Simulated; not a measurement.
CH₂AlBClF

```xyz
7

F    -1.4521   -1.6632    0.0635
C    -0.9492   -0.4602    0.2422
Cl    1.7341   -1.8110   -1.2900
B    -1.0542    0.8098    0.6895
Al    0.9075   -0.1070   -0.4049
H    -0.8493    1.9322    0.9638
H     1.7245    1.2312   -0.3098
```

Geometry: PBE0-D4/def2-TZVP.

These are results of RKS PBE0-D4/def2-TZVPP, not measurements.

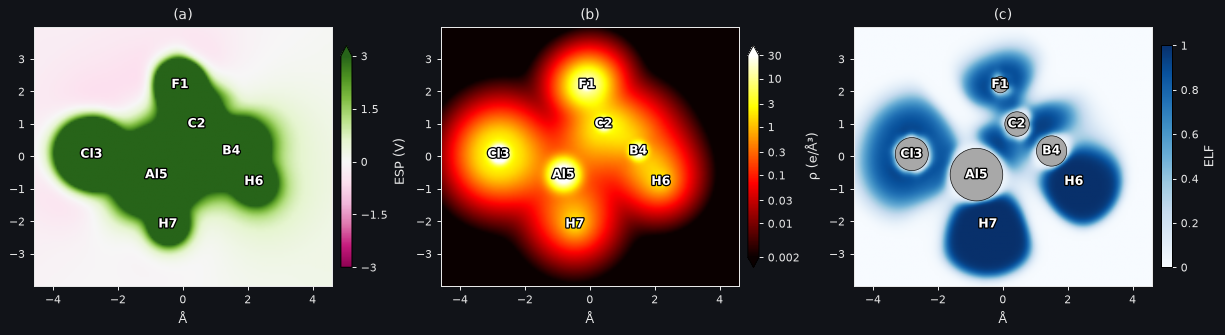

Figure 1. (a) electrostatic potential; (b) total electron density; (c) ELF on the molecular plane. Grey discs cover the atomic cores in the ELF map.

Q: Describe what can be read from this map.

A: The section cuts through F, C, Cl, B, Al and H sites.
C–F (1.32 Å): ρ is about 2.4 e/Å³ halfway; the ELF peaks at about 0.85 between the atoms (a shared but strongly polarised pair).
C–B (1.35 Å): ρ is about 1.9 e/Å³ halfway; the ELF peaks at about 0.85 between the atoms: localised, covalent bonding.
C–Al (2.00 Å): the density is about 0.62 e/Å³ at the midpoint; the ELF peaks at about 0.90 between the atoms, as expected for a shared but strongly polarised pair.
Al–Cl (2.09 Å): ρ is about 0.75 e/Å³ halfway; the ELF peaks at about 0.85 in the valence shell of Cl, 0.9 Å from its nucleus, and is about 0.80 at the midpoint.
Al–B (2.43 Å): the density is about 0.36 e/Å³ at the midpoint; the ELF reaches about 0.60 near the midpoint.
The ELF also peaks beside Cl3 and F1, away from the bonds: lone-pair regions.
In this plane, outside the dense part of the molecule, the potential is most negative (−0.6 V) near F1.

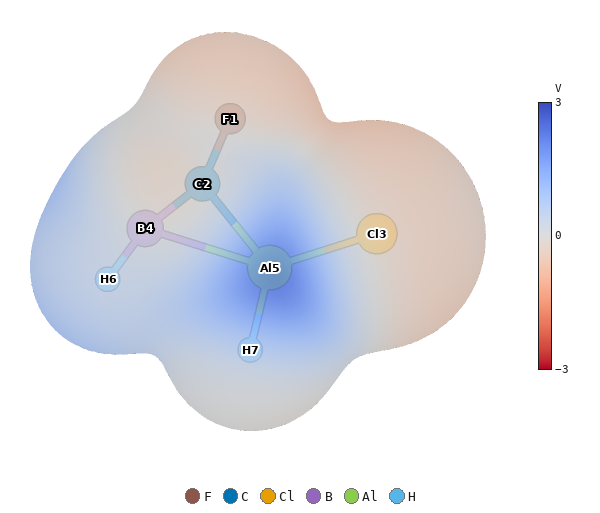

Figure 2. The electrostatic potential painted on the density surface at 0.001 e/bohr³, seen across its widest extent; the colour scale runs from red (negative) to blue (positive).

Q: Which sites attract a positive test charge, and which a negative one?

A: A positive charge is drawn to the negative regions and a negative charge to the positive ones. The most negative region (about −0.6 V) lies over F1 and Cl3, the most positive (about +2.2 V) over Al5.

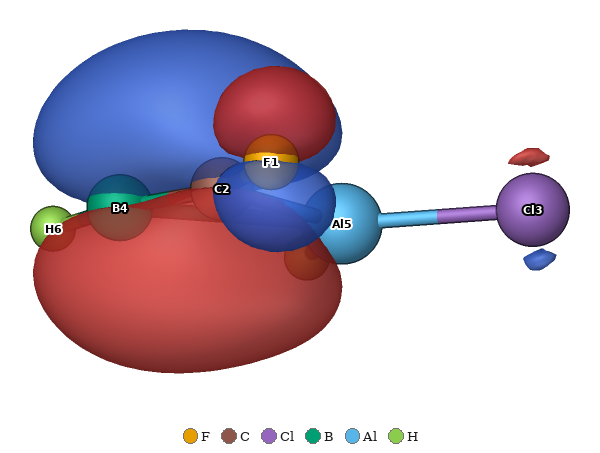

Figure 3. The HOMO at ±0.1 Å⁻³ᐟ² (red and blue are the two phases), seen from one side.

Q: Describe this orbital and give its energy.

A: By Hirshfeld shares it lies mainly on C2 (about 40 %), B4 (about 35 %), F1 (about 10 %) and Al5 (about 10 %); it changes sign across the molecular plane (π type); π-bonding across C2–B4 and B4–Al5; π-antibonding (a node) across F1–C2. Its energy is −7.44 eV.

The PBE0-D4/def2-TZVPP single point behind this (7 atoms in its input) took 4.4 s of wall time on 2 threads of Arm Neoverse V1. Command: `dft run in.yaml --threads 2 --pin off --events-out ev --progress --plain --max-ram 4352MiB`. The host was shared, and the program was a development build.
